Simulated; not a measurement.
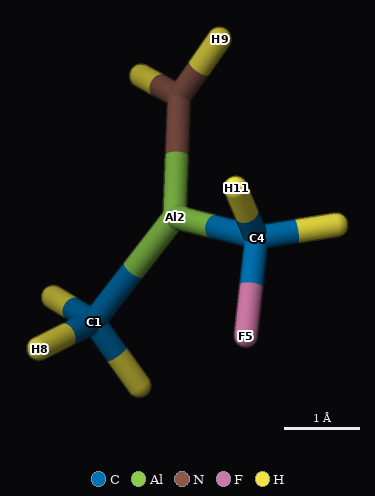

Fig. 1: The input geometry (stick view, seen at a tilt; atoms are numbered from 1 in the order of the input). Sticks mark near contacts. Bond lengths as drawn: Al–C 1.95 to 1.99 Å, Al–N 1.77 Å, C–F 1.41 Å, C–H 1.09 to 1.10 Å and H–N 1.01 Å.

## C$_{2}$H$_{7}$AlFN: single-point calculation

- system: C$_{2}$H$_{7}$AlFN
- method: RKS BHLYP-d3bj/aug-cc-pVTZ

The geometry comes from this level: PBE0-D4/def2-TZVP.

## Input
```yaml
crystal:
  periodic: [false, false, false]
  atoms:
    - {symbol: C, position_ang: [-1.196340, 1.109532, 0.925321]}
    - {symbol: Al, position_ang: [0.176261, -0.026683, 0.145321]}
    - {symbol: N, position_ang: [1.667955, -0.404171, 1.023529]}
    - {symbol: C, position_ang: [-0.003009, -0.827359, -1.664297]}
    - {symbol: F, position_ang: [-1.226345, -0.442837, -2.238905]}
    - {symbol: H, position_ang: [-0.932897, 1.463724, 1.924967]}
    - {symbol: H, position_ang: [-1.380981, 1.985442, 0.295717]}
    - {symbol: H, position_ang: [-2.148956, 0.575706, 0.997683]}
    - {symbol: H, position_ang: [2.419127, -0.982370, 0.683413]}
    - {symbol: H, position_ang: [1.889191, -0.066590, 1.946491]}
    - {symbol: H, position_ang: [0.020673, -1.924288, -1.652605]}
    - {symbol: H, position_ang: [0.792421, -0.515207, -2.352636]}
basis:
  gaussian: {orbitals: aug-cc-pVTZ}
hamiltonian: {xc: {name: BHLYP}, dispersion: d3bj}
scf: {max_iter: 3}
output: {forces: true}
```

Machine: 4 threads of AMD EPYC, 15 GiB of memory available, shared host.

Command:
```bash
dft run in.yaml --threads 4 --pin off --events-out ev --progress --plain --max-ram 10444MiB
```

## Log
```
Error: invalid value for `basis.gaussian`: such a run doesn't read scf.max_iter; remove what it names
```

## Outcome

```json
{"quantity": "outcome", "value": "refused by the program"}
```

A setting was made wrong on purpose: key. The program refused the input: “invalid value for `basis.gaussian`: such a run doesn't read scf.max_iter; remove what it names”

Cost: the run behind this (12 atoms in its input) lasted 0.05 s of wall time on 4 threads of AMD EPYC 9R45. The machine was shared with other jobs. The program was a development build.
